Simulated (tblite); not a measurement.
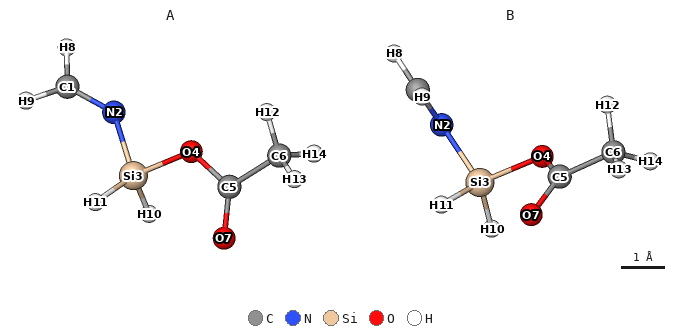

Two geometries of C₃H₇NO₂Si, drawn at one scale. One is the start of a relaxation, the other its converged end. Style: ball-and-stick. Shown at a tilt.

Level of theory: tblite 0.8.0, GFN2-xTB geometry optimisation, gas phase. 

Q: Which of the two is the end point?

A: Structure A is the relaxed one. The atom that moves furthest after the best rigid fit is H9 (1.69 Å). By element the largest moves are H 1.69 Å, O 1.18 Å, N 0.73 Å, Si 0.65 Å, C 0.48 Å. Near-neighbour distances that change, for instance: Si3–O4 1.747 → 1.660 Å, C5–O7 1.279 → 1.202 Å, N2–Si3 1.778 → 1.719 Å, O4–C5 1.376 → 1.322 Å. Bond angles that change, for instance: C1–N2–Si3 114.2° → 134.4°, N2–Si3–H11 105.3° → 120.0°, N2–Si3–O4 109.8° → 97.9°. Groups turn about N2–Si3 by about 60°, Si3–O4 by about 45°, C5–C6 by about 35°. Over 152 geometry steps the energy falls by 22.1 kcal/mol.

The GFN2-xTB geometry optimisation behind this (14 atoms in its input) took 0.93 s of wall time on one thread of Arm Neoverse V1, with a peak memory of 0.18 GiB. The host was shared with other jobs.
